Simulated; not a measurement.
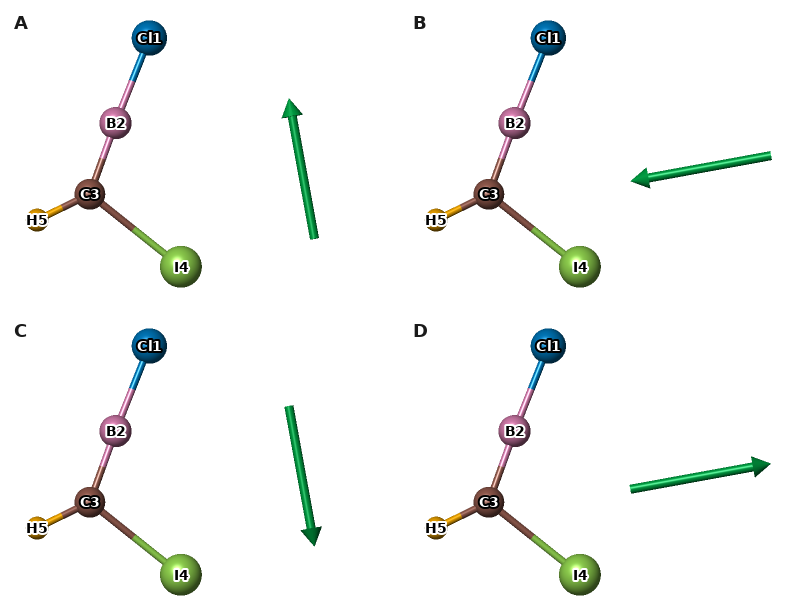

The same molecule four times, each with an arrow. The computed structure is the end point of a PBE-D4/def2-SVP optimisation. No frequency run is at hand to confirm it as a minimum. Method: RKS PBE-D4/def2-SVP, core potentials on I.

**Which arrow points along the dipole moment, from the negative to the positive end?**

A. The dipole moment is 1.24 D; it points from the side of I4 to the side of Cl1 (the outermost atoms at the two ends).

Cost: the run behind this (5 atoms in its input) took 9 s of wall time on 2 threads of Arm Neoverse V1. The host was shared, and the program was a development build.
